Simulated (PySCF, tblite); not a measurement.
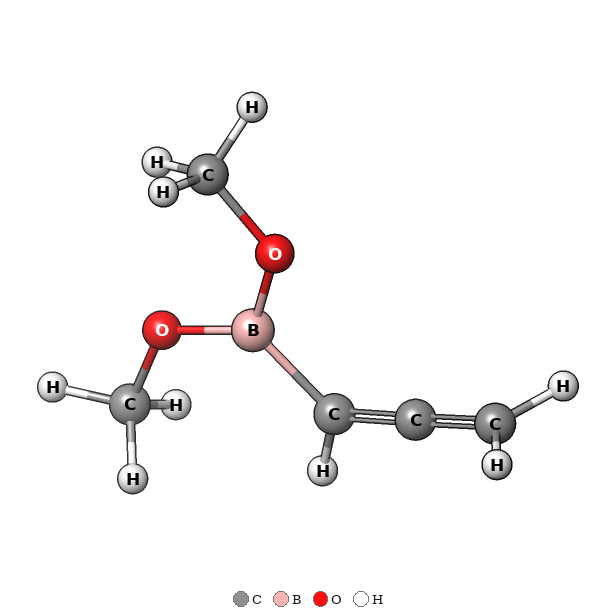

Ball-and-stick drawing of a structure. Multiple sticks mark multiple bonds (one Kekulé form).

The geometry was computed by an optimisation with GFN2-xTB. A GFN2-xTB frequency run at this geometry shows a minimum.

Description:

It has 17 atoms: 5 carbon, 9 hydrogen, 1 boron and 2 oxygen (C₅H₉BO₂). As SMILES it reads `C=C=CB(OC)OC`. It has no ring. This geometry has C1 symmetry. Coordination: 2 C trigonal planar; 1 C linear; 1 B trigonal planar; 2 O bent; 2 C tetrahedral.

The parts below concern this one geometry. Atoms keep their numbers from picture to picture.

**Geometry**

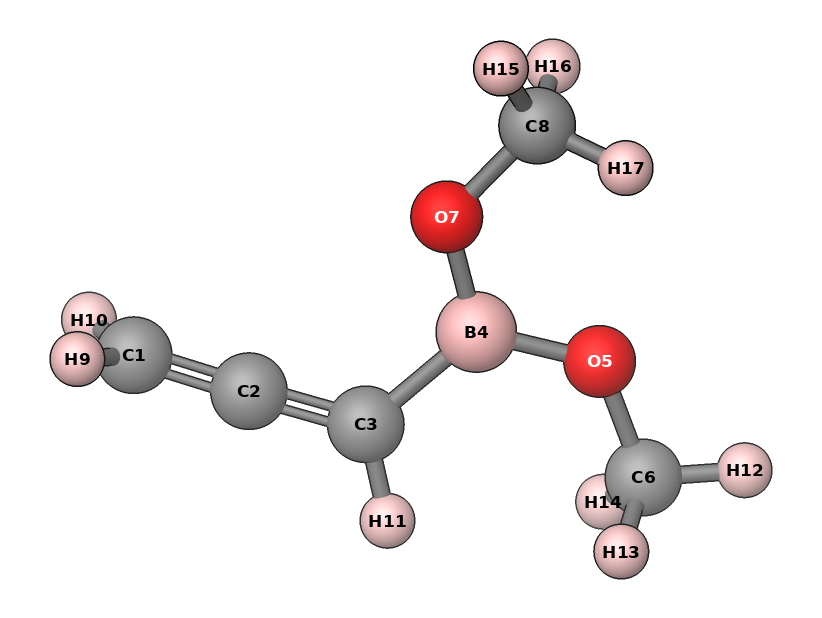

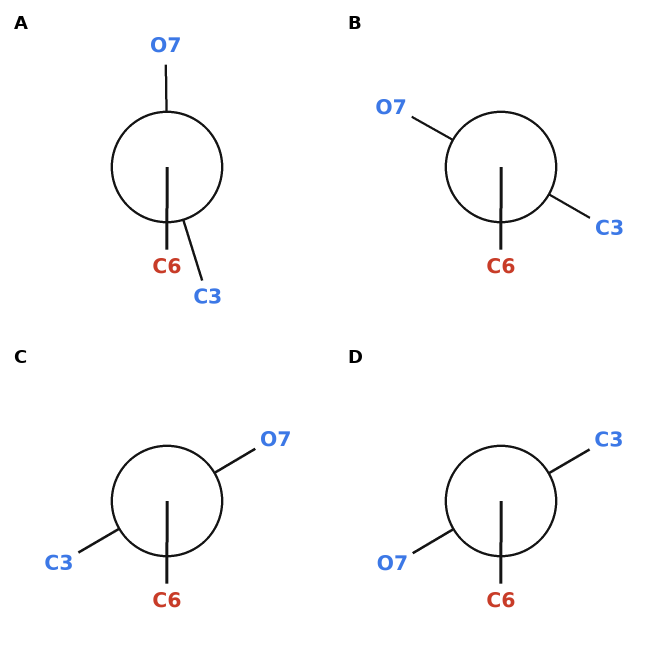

Distant atoms are faded towards the background colour. Bonds that would overlap in a projection are set slightly apart. A GFN2-xTB frequency run at this geometry shows a minimum.

Which Newman projection shows the view along O5–B4, with O5 in front?

A. The torsion angle C6–O5–B4–O7 is 179°, antiperiplanar (anti).

**Electronic properties**

A GFN2-xTB frequency run at this geometry shows a minimum. Level of theory: PBE0/pcSseg-1, gas phase (PySCF 2.14.0).

Computed properties:

- dipole moment: 1.35 D
- HOMO energy (Kohn–Sham orbital): −7.35 eV
- LUMO energy (Kohn–Sham orbital): −0.41 eV
- HOMO–LUMO gap: 6.94 eV

**NMR shielding**

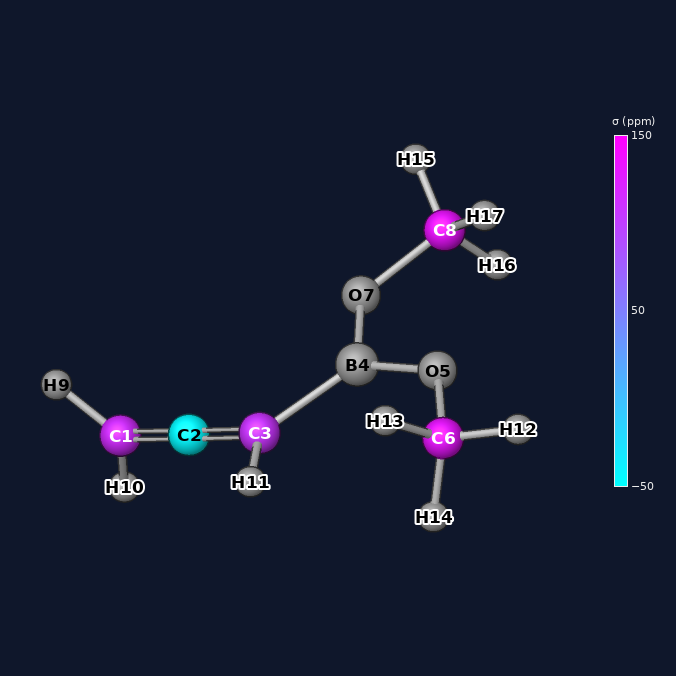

Atoms are coloured by their isotropic NMR shieldings (C only, the others grey). A GFN2-xTB frequency run at this geometry shows a minimum. Level of theory: GIAO PBE0/pcSseg-1 NMR shielding, non-relativistic, gas phase (PySCF 2.14.0).

List the isotropic NMR shieldings of the C atoms.

```
atom  σ (ppm)
  C1    114.6
  C2    −44.9
  C3    108.4
  C6    132.3
  C8    134.0
```

**Quadrupole coupling**

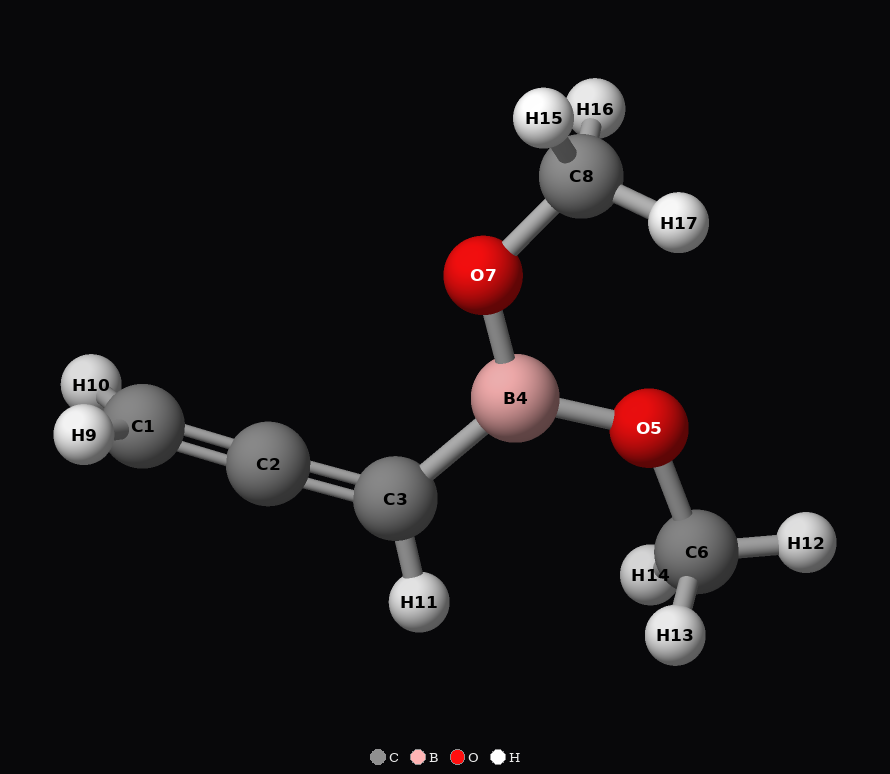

A GFN2-xTB frequency run at this geometry shows a minimum. Electric field gradients from the ground-state density, PBE0/pcSseg-1 (PySCF 2.14.0), non-relativistic apart from any core potentials.

Give the largest field-gradient component, the quadrupole coupling constant and the asymmetry for 11B at B4 (Q = 40.59 mb), 17O at O5 (Q = −25.6 mb), 17O at O7 (Q = −25.6 mb), 2H at H9 (Q = 2.86 mb), 2H at H10 (Q = 2.86 mb).

```tsv
atom	V_zz (a.u.)	e²qQ/h (MHz)	η
B4	0.307	2.93	0.31
O5	1.651	−9.93	0.10
O7	1.631	−9.81	0.04
H9	0.340	0.228	0.07
H10	0.339	0.228	0.07
```

**Charges**

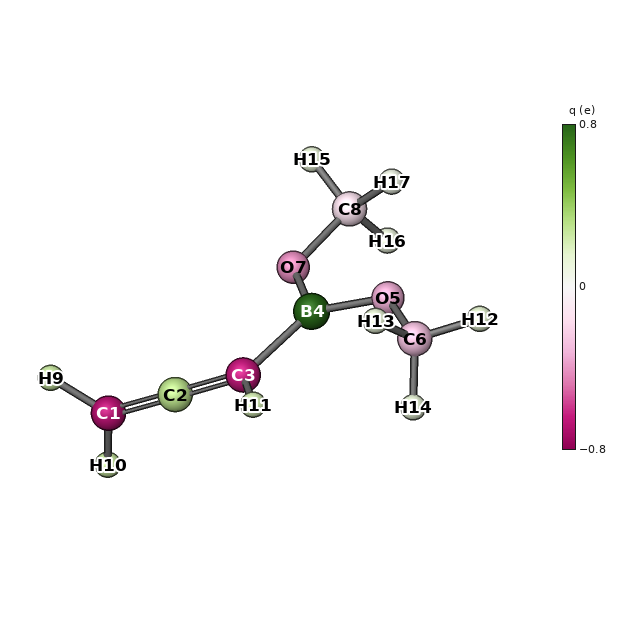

Atoms are coloured by their ESP-fitted charges. A GFN2-xTB frequency run at this geometry shows a minimum. Properties computed with PBE0/pcSseg-1, gas phase (PySCF 2.14.0).

Give the ESP-fitted charges atom by atom.

| atom | value (e) |
| --- | --- |
| C1 | −0.68 |
| C2 | 0.30 |
| C3 | −0.64 |
| B4 | 0.79 |
| O5 | −0.34 |
| C6 | −0.27 |
| O7 | −0.42 |
| C8 | −0.14 |
| H9 | 0.26 |
| H10 | 0.26 |
| H11 | 0.21 |
| H12 | 0.15 |
| H13 | 0.12 |
| H14 | 0.12 |
| H15 | 0.12 |
| H16 | 0.10 |
| H17 | 0.06 |

The geometry is semi-empirical. Around B such bond lengths and angles can be off by a tenth of an ångström or more and by several degrees, and values that hang on the shape move with them.

Wall times with 17 atoms in the input: PBE0/pcSseg-1 NMR shielding in PySCF, 63 s, on one thread of Intel Xeon at 2.5 GHz. The hosts were shared with other jobs, which can slow a run.
